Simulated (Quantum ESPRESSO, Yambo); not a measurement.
# A GW run on InS (GaSe-type monolayer) in Yambo, with inputs changed

What do changed inputs do to GW on InS (GaSe-type monolayer)?

Program: Yambo 5.3.0. Level of theory: PBE and many-body steps on it, plane waves. Results are calculated unless marked as measured.

## 1. Set-up

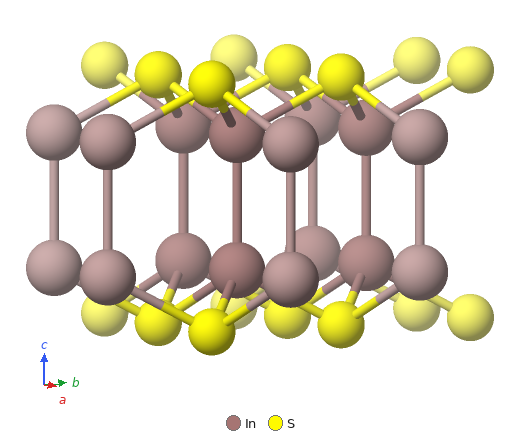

Start, viewed from the side, with the c axis up; indium brown, sulfur yellow. 2×2×1 cells are drawn. Some periodic images of atoms are drawn too.

The cell holds 4 atoms: 2 In and 2 S. Its edges and angles: a = 3.924 Å, b = 3.924 Å, c = 19.000 Å, α = 90.0°, β = 90.0°, γ = 120.0°. Vacuum lies along c.

As a file:

```
In S
1.0
     3.92395    0.00000    0.00000
    -1.96198    3.39824    0.00000
     0.00000    0.00000   19.00000
In S
2 2
Direct
  0.33333 0.66667 0.57436
  0.33333 0.66667 0.42564
  0.66667 0.33333 0.63623
  0.66667 0.33333 0.36377
```

The structure was relaxed with PBE. The runs that relaxed it are not among those shown.

## 2. Base

This step: Yambo 5.3.0; G0W0 on PBE, plane waves, norm-conserving pseudopotentials.

G0W0 replaces the xc potential by the self-energy, built once from these orbitals. Only a window of levels is corrected, while the sums run over the empty bands that the input names.

Input file gw2.in:

```
HF_and_locXC
gw0
dyson
ppa
em1d
rim_cut
rim_w
RandQpts= 3000000
RandGvec= 100 RL
CUTGeo= "slab z"
RandGvecW= 9 RL
EXXRLvcs= 80 Ry
VXCRLvcs= 320 Ry
Chimod= "HARTREE"
% BndsRnXp
 1 | 183 |
%
NGsBlkXp= 8 Ry
% LongDrXp
 1 | 1 | 0 |
%
% GbndRnge
 1 | 183 |
%
DysSolver= "n"
ExtendOut
PPAPntXp= 27.21138 eV
% QPkrange
 2 | 2 | 26 | 29 |
 1 | 1 | 26 | 29 |
%
```

The run is started by

```sh
OMP_NUM_THREADS=1 mpirun -n 8 yambo -F gw2.in -J gw2 -C gw2 > gw2.log
```

The program printed:

```text
 Yambo, version 5.3.0

 [02] CORE Variables Setup
 =========================

  [... cell, symmetries and grids as in the set-up ...]

  [02.05] Energies & Occupations
  ==============================

  [X] === General ===
  [X] Electronic Temperature                        :  0.000000  0.000000 [eV K]
  [X] Bosonic    Temperature                        :  0.000000  0.000000 [eV K]
  [X] Finite Temperature mode                       : no
  [X] El. density                                   :  0.21314E+24 [cm-3]
  [X] Fermi Level                                   : -0.763718 [eV]

  [X] === Gaps and Widths ===
  [X] Conduction Band Min                           :  1.648697 [eV]
  [X] Valence Band Max                              :  0.000000 [eV]
  [X] Filled Bands                                  :  27
  [X] Empty Bands                                   :    28   363
  [X] Direct Gap                                    :  1.731743 [eV]
  [X] Direct Gap localized at k                     :  1
  [X] Indirect Gap                                  :  1.648697 [eV]
  [X] Indirect Gap between kpts                     :  2  1
  [X] Last valence band width                       :  0.897620 [eV]
  [X] 1st conduction band width                     :  1.448479 [eV]

 [03] Transferred momenta grid and indexing
 ==========================================

 IBZ Q-points                                      :   7
 BZ  Q-points                                      :   36

 K/Q-points units:
 rlu = crystal or reduced units; cc = cartesian coordinates; iku = interal k-units

 Q [1]          [rlu]:  0.000000  0.000000  0.000000
 Q [2]          [rlu]:  0.14864E-16  0.16667       0.0000
 Q [3]          [rlu]:  0.29728E-16  0.33333       0.0000
 Q [4]          [rlu]: -0.44592E-16 -0.50000       0.0000
 Q [5]          [rlu]:  0.166667  0.166667  0.000000
 Q [6]          [rlu]:  0.166667  0.333333  0.000000
 Q [7]          [rlu]:  0.333333  0.333333  0.000000

 [04] Coloumb potential Random Integration (RIM)
 ===============================================

 Performing RIM of v_slab

  [04.01] RIM initialization
  ==========================

  * Diagonal components only detected *

  8 x (sBL volume)        :  0.032240 [a.u.]
  sBZ random points       :  3000000
  Points outside the sBZ  :  24001124
  RL volume               :  0.145081 [a.u.]
  Integrated volume       :  0.145075 [a.u.]

  [04.02] RIM integrals
  =====================

  Gamma point sphere radius             :  0.038290 [a.u.]
  Points outside the sphere             :  2398760
  [Int_sBZ(q=0) 1/q^2]*(Vol_sBZ)^(-1/3) =:  7.602392
                                 should be <:  7.795600

  Summary of Coulomb integrals for non-metallic bands |Q|[au] RIM/Bare

  Q [1] 0.100000E-4 0.975216 * Q [2] 0.163071 1.057934
  Q [5] 0.282446 1.039371 * Q [3] 0.326141 1.031910
  Q [6] 0.431444 1.019830 * Q [4] 0.489212 1.015385
  Q [7] 0.564893 1.011782
  Non-periodic chartesian directions : none
  Optical renormalization            :  35.90480 [au]
  Polarizability dimension           : length

 [05] Coloumb potential CutOffslab
 =================================

 Cut directionsZ
 Slab Cutoff:Z
 Symmetry test passed : yes

 [WARNING] [Xp] User bands 1-183 break level degeneracy

 [06] Dipoles
 ============

  [06.01] Setup: observables and procedures
  =========================================

  [WARNING] [x,Vnl] slows the Dipoles computation. To neglect it rename the ns.kb_pp file

 [07] Dynamic Dielectric Matrix (PPA)
 ====================================

 [SLK-Inversion]  Pools        :  2
 [SLK-Inversion]  BLACS grid   :  2  2

 [WR./gw2//ndb.pp]---------------------------------------------------------------
  Brillouin Zone Q/K grids (IBZ/BZ)                :    7   36    7   36
  RL vectors                                       :  24829 [WF]
  Coulomb cutoff potential                         : slab z
  Electronic Temperature                           :  0.000000 [K]
  Bosonic    Temperature                           :  0.000000 [K]
[...]
X e/h energy range                               : -1.000000 -1.000000 [eV]
  X Time ordering                                  : R
  X Hxc Kernel                                     : HARTREE
  X Drude frequency                                :  0.000000  0.000000
  X poles                                          :  100.0000 [o/o]
  RL vectors in the sum                            :  24829
  [r,Vnl] included                                 : yes
  Field direction                                  :  0.707107E-5  0.707107E-5   0.00000
  BZ energy Double Grid                            : no
  BZ energy DbGd points                            : 0
  BZ Q point size factor                           : -1.000000
  X Optical Averaged directions                    : none

 [08] Local Exchange-Correlation + Non-Local Fock
 ================================================

 [VXC] Plane waves :  165325
 [EXS] Plane waves :  20647

 QP @ state[ 1 ] K range:  1  2
 QP @ state[ 1 ] b range:  26  29

 [xc] Functional : Perdew, Burke & Ernzerhof(X)+Perdew, Burke & Ernzerhof(C)
 [xc] LIBXC used to calculate xc functional
  PP Number of Atomic Species                      :  2
  NLCC RL compoments                               :  165325
  PP Number of Atomic Species                      :  2
  NLCC RL compoments                               :  165325

 [xc] E_xc :  -37.45069 [Ha]
      E_xc :  -74.90138 [Ry]

  Local XC kind (lXC) : Perdew, Burke & Ernzerhof(X)+Perdew, Burke & Ernzerhof(C)
  Non-Local XC kind (nlXC) : Hartree-Fock

  Corrections @ K [1] :  [eV]
 <26|nlXC|26> = -16.46021 -0.97103E-17 <26|lXC|26> = -13.70790  0.000000
 <27|nlXC|27> = -14.29044  0.61666E-17 <27|lXC|27> = -11.98124  0.000000
 <28|nlXC|28> = -8.187398 -0.45554E-17 <28|lXC|28> = -11.59707 -0.75527E-15
 <29|nlXC|29> = -6.613596 -0.20493E-17 <29|lXC|29> = -10.67831  0.000000

  Corrections @ K [2] :  [eV]
 <26|nlXC|26> = -16.35919 -0.47303E-17 <26|lXC|26> = -13.51264  0.000000
 <27|nlXC|27> = -14.48558 -0.11459E-17 <27|lXC|27> = -12.20118  0.000000
 <28|nlXC|28> = -8.684889 -0.29180E-19 <28|lXC|28> = -12.40601  0.000000
 <29|nlXC|29> = -6.408909 -0.14859E-18 <29|lXC|29> = -10.64410  0.75527E-15

 [09] Dyson equation: Newton solver
 ==================================

  [09.01] RIM-W interpolation
  ===========================

  [WARNING] RIM-W works only for 2D semiconductors with slab cutoff
  Found compatible q grid: 2D
  q_min[ 1 ]:  0.16667      0.47043E-11   0.0000     [rlu]
   0.166667  0.083333  0.000000 [iku]
  q_min[ 2 ]:  0.14864E-16  0.16667       0.0000     [rlu]
   0.14864E-16  0.16667       0.0000     [iku]
  G-vectors :   9
  G-vectors loaded:   63
  Number of interpolated frequencies:  2

  Evaluating coefficients q = 0
  Evaluating coefficients q = 0

  [09.02] RIM-W integrals
  =======================

  8 x (sBL volume)        :  0.032240 [a.u.]
  sBZ random points       :  3000000
  Points outside the sBZ  :  24001124
  RL volume               :  0.145081 [a.u.]
  Integrated volume       :  0.145075 [a.u.]

  [09.03] RIM integrals
  =====================

  Comparison between head Wc = W - v averages: < Wc > [au] RIM-W/RIM

   < -Wc [Q = 1] > 0.257449E-1 0.264461E-4 * < -Wc [Q = 2] > 0.004172 0.004006
   < -Wc [Q = 3] > 0.774879E-3 0.761398E-3 * < -Wc [Q = 4] > 0.271127E-3 0.268475E-3
   < -Wc [Q = 5] > 0.001118 0.001096 * < -Wc [Q = 6] > 0.382414E-3 0.378969E-3
   < -Wc [Q = 7] > 0.187932E-3 0.187051E-3

  Comparison between head Wc = W - v averages: < Wc > [au] RIM-W/RIM

   < -Wc [G = 1,G`=0] > 0.257449E-1 0.264461E-4 * < -Wc [G = 2,G`=0] >-0.001918 0.000000
   < -Wc [G = 3,G`=0] >-0.001918 0.000000 * < -Wc [G = 4,G`=0] >-0.543395E-4  0.00000
   < -Wc [G = 5,G`=0] >-0.543395E-4  0.00000 * < -Wc [G = 6,G`=0] > 0.183709E-3  0.00000
   < -Wc [G = 7,G`=0] > 0.183709E-3  0.00000 * < -Wc [G = 8,G`=0] >-0.220675E-4  0.00000
   < -Wc [G = 9,G`=0] >-0.220675E-4  0.00000

 [10] G0W0 (W PPA)
 =================

 [  GW  ] Bands range     :    1  183
 [GW/PPA] G damping       :  0.100000 [eV]

 QP @ state[ 1 ] K range:  1  2
 QP @ state[ 1 ] b range:  26  29

  Sc/G bands                                       :    1  183
  Sc/G damping                                     :  0.100000 ev
  Sc bands terminator                              : no
  Sx RL components                                 :  20647

  QP @ state[ 1 ] K range                          :  1  2
  QP @ state[ 1 ] b range                          :  26  29
  GF energies kind                                 : Perdew, Burke & Ernzerhof(X)+Perdew, Burke & Ernzerhof(C)
  GF WF`s kind                                     : Perdew, Burke & Ernzerhof(X)+Perdew, Burke & Ernzerhof(C)
  Xs energies kind                                 : Perdew, Burke & Ernzerhof(X)+Perdew, Burke & Ernzerhof(C)
  Xs WF`s kind                                     : Perdew, Burke & Ernzerhof(X)+Perdew, Burke & Ernzerhof(C)

 [14] Game Over & Game summary
```

It took 9.2 min on 8 MPI ranks of AMD EPYC 7B13 (Zen 3), shared host; peak memory 8.4 GiB; 73 min of CPU time.

This step gave:

| Property | Result |
| --- | --- |
| G0W0 gap on the points computed | 3.202 eV |
| starting gap on the mesh | 1.649 eV |
| k of the valence top | 0, 0.1667, 0 |
| k of the conduction bottom | 0, 0, 0 |
| least direct G0W0 gap on the computed points | 3.298 eV |
| Z at the valence top | 0.7721 |
| Z at the conduction bottom | 0.7895 |

The gap on the mesh goes from 1.65 eV to 3.20 eV, a correction of +1.55 eV.

## 3. Damping of G

gw6.in, as its differences from gw2.in of step 2:

```diff
@@ -31 +31,2 @@
 %
+GDamping= 0.01 eV
```

The run is started by

```sh
OMP_NUM_THREADS=1 mpirun -n 8 yambo -F gw6.in -J gw6,gw2_W -C gw6 > gw6.log
```

The program printed:

```text
 Yambo, version 5.3.0

 [02] CORE Variables Setup
 =========================

  [... cell, symmetries and grids as in the set-up ...]

  [02.05] Energies & Occupations
  ==============================

  [X] === General ===
  [X] Electronic Temperature                        :  0.000000  0.000000 [eV K]
  [X] Bosonic    Temperature                        :  0.000000  0.000000 [eV K]
  [X] Finite Temperature mode                       : no
  [X] El. density                                   :  0.21314E+24 [cm-3]
  [X] Fermi Level                                   : -0.763718 [eV]

  [X] === Gaps and Widths ===
  [X] Conduction Band Min                           :  1.648697 [eV]
  [X] Valence Band Max                              :  0.000000 [eV]
  [X] Filled Bands                                  :  27
  [X] Empty Bands                                   :    28   363
  [X] Direct Gap                                    :  1.731743 [eV]
  [X] Direct Gap localized at k                     :  1
  [X] Indirect Gap                                  :  1.648697 [eV]
  [X] Indirect Gap between kpts                     :  2  1
  [X] Last valence band width                       :  0.897620 [eV]
  [X] 1st conduction band width                     :  1.448479 [eV]

 [03] Transferred momenta grid and indexing
 ==========================================

 IBZ Q-points                                      :   7
 BZ  Q-points                                      :   36

 K/Q-points units:
 rlu = crystal or reduced units; cc = cartesian coordinates; iku = interal k-units

 Q [1]          [rlu]:  0.000000  0.000000  0.000000
 Q [2]          [rlu]:  0.14864E-16  0.16667       0.0000
 Q [3]          [rlu]:  0.29728E-16  0.33333       0.0000
 Q [4]          [rlu]: -0.44592E-16 -0.50000       0.0000
 Q [5]          [rlu]:  0.166667  0.166667  0.000000
 Q [6]          [rlu]:  0.166667  0.333333  0.000000
 Q [7]          [rlu]:  0.333333  0.333333  0.000000

 [04] Coloumb potential Random Integration (RIM)
 ===============================================

 Summary of Coulomb integrals for non-metallic bands |Q|[au] RIM/Bare

 Q [1] 0.100000E-4 0.975216 * Q [2] 0.163071 1.057934
 Q [5] 0.282446 1.039371 * Q [3] 0.326141 1.031910
 Q [6] 0.431444 1.019830 * Q [4] 0.489212 1.015385
 Q [7] 0.564893 1.011782
 Non-periodic chartesian directions : none
 Optical renormalization            :  35.90480 [au]
 Polarizability dimension           : length

 [05] Coloumb potential CutOff slab z
 ====================================

 [WARNING] [Xp] User bands 1-183 break level degeneracy

 [06] Dipoles
 ============

  [06.01] Setup: observables and procedures
  =========================================

 [07] Dynamic Dielectric Matrix (PPA)
 ====================================

  Sc/G bands                                       :    1  183
  Sc/G damping                                     :  0.010000 ev
  Sc bands terminator                              : no
  Sx RL components                                 :  20647

  QP @ state[ 1 ] K range                          :  1  2
  QP @ state[ 1 ] b range                          :  26  29
  GF energies kind                                 : Perdew, Burke & Ernzerhof(X)+Perdew, Burke & Ernzerhof(C)
  GF WF`s kind                                     : Perdew, Burke & Ernzerhof(X)+Perdew, Burke & Ernzerhof(C)
  Xs energies kind                                 : Perdew, Burke & Ernzerhof(X)+Perdew, Burke & Ernzerhof(C)
  Xs WF`s kind                                     : Perdew, Burke & Ernzerhof(X)+Perdew, Burke & Ernzerhof(C)

 [14] Game Over & Game summary
```

Elapsed: 2.5 min, on 8 MPI ranks; peak memory 8.2 GiB; 20 min of CPU time.

Numbers from this step:

| Item | Value |
| --- | --- |
| G0W0 gap on the points computed | 3.201 eV |
| starting gap on the mesh | 1.649 eV |
| k of the valence top | 0, 0.1667, 0 |
| k of the conduction bottom | 0, 0, 0 |
| least direct G0W0 gap on the computed points | 3.298 eV |
| Z at the valence top | 0.7721 |
| Z at the conduction bottom | 0.7894 |

Against G0W0 in Yambo (6×6×1 mesh, 183 bands, screening to 108.8 eV, Godby-Needs plasmon pole), the gap moves by −0.0002 eV.

(Continued in part 2 of 2.)

[Paths, hosts, dates, memory and timing lines, banners, echoed tables and standing remarks are left out of the program output.]

[Logs are printed without paths, hosts, clocks, repeated set-up lines and the standing remarks that a program may print on its own settings, such as how far it seeks lower states.]

[Runs of the session that timed out or met a known fault of the program may be left out.]

[Hosts, paths, dates, database ids (printed as entryN), source tags and the programs' standing remarks are cut or masked in the printed files.]

[This study's Quantum ESPRESSO runs used version 7.5.]
